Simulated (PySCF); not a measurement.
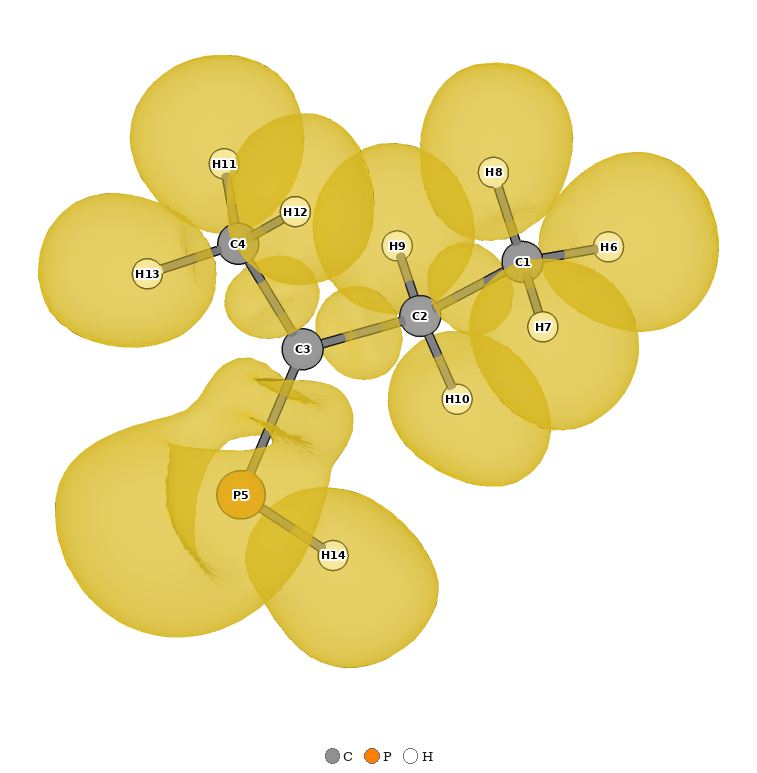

The picture shows: C₄H₉P (SMILES [H]/P=C(/C)CC). Isosurface of the electron localisation function at 0.75 (yellow), seen at a tilt. Only the valence region is drawn (cores and ρ < 0.01 e/Å³ removed).

Geometry: GFN2-xTB, dihedral held.

The calculation used PBE0/pcSseg-1, SCF density, gas phase, non-relativistic in PySCF 2.14.0.

```xyz
14

C    -1.2456   -1.0926   -0.3332
C    -0.8123    0.1693    0.4149
C     0.5141    0.6889   -0.0526
C     0.6060    1.0720   -1.4963
P     1.8795    0.8427    0.9176
H    -2.1662   -1.4804    0.0964
H    -0.4783   -1.8601   -0.2542
H    -1.4212   -0.8828   -1.3846
H    -1.5699    0.9455    0.2586
H    -0.7723   -0.0449    1.4854
H    -0.2134    1.7382   -1.7699
H     0.5401    0.1877   -2.1317
H     1.5511    1.5699   -1.7062
H     1.3025    0.3510    2.0982
```

> What do the ELF domains correspond to?

At this value the surface marks out three regions between bonded C–C atoms (shared pairs), nine regions around hydrogen nuclei and one region on P in which the atom's valence shell and bonds are merged.

Values along some short contacts:
C–C (1.50 Å): the ELF peaks at about 0.95 between the atoms, as expected for a covalent bond. C–P (1.68 Å): the ELF peaks at about 0.90 between the atoms (a covalent bond).

The PBE0/pcSseg-1 NMR shielding run behind this (14 atoms in its input) took 16 s on one thread of Arm Neoverse V2, with a peak memory of 0.66 GiB. The host was shared with other jobs, which can slow a run.
